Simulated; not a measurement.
# STM images of three layers of Zr₂CCl₂ MXene

Constant-current images of three layers of Zr₂CCl₂ MXene, simulated with PBE-D3(BJ), 24 × 24 k-points in the plane, at a sample bias of −2.8 V and +2.8 V. Heights count from the topmost atom.

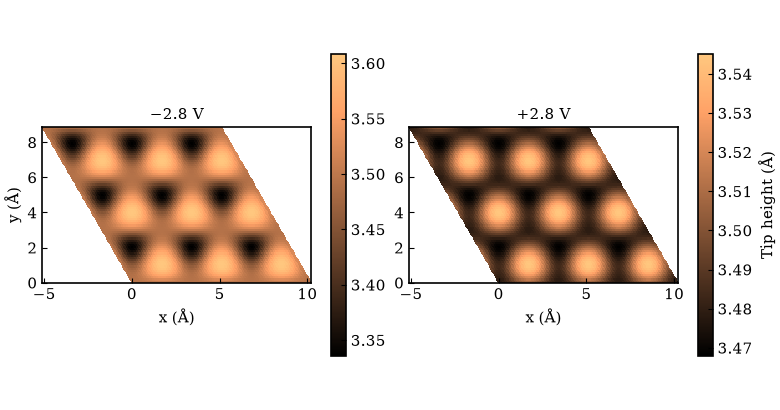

At −2.8 V, where electrons tunnel out of filled states of the sample, the tip stands highest over a Cl atom of the outermost layer, and its height varies by 0.27 Å. At +2.8 V, where electrons tunnel into empty states of the sample, the tip stands highest over a Cl atom of the outermost layer, and its height varies by 0.08 Å. Both polarities show the maximum at the same kind of site. The images rest on the density of states at the tip's centre (Tersoff–Hamann), without a real tip's shape or forces. The sheet is a model: the run doesn't tell whether it can be made.

The run (SCF and DOS, PBE-D3(BJ), Zr2CCl2, 15 atoms, k-mesh 24×24×1, cutoff 420 eV) took 1.8 min on 8 threads of Arm Neoverse N1, shared host.
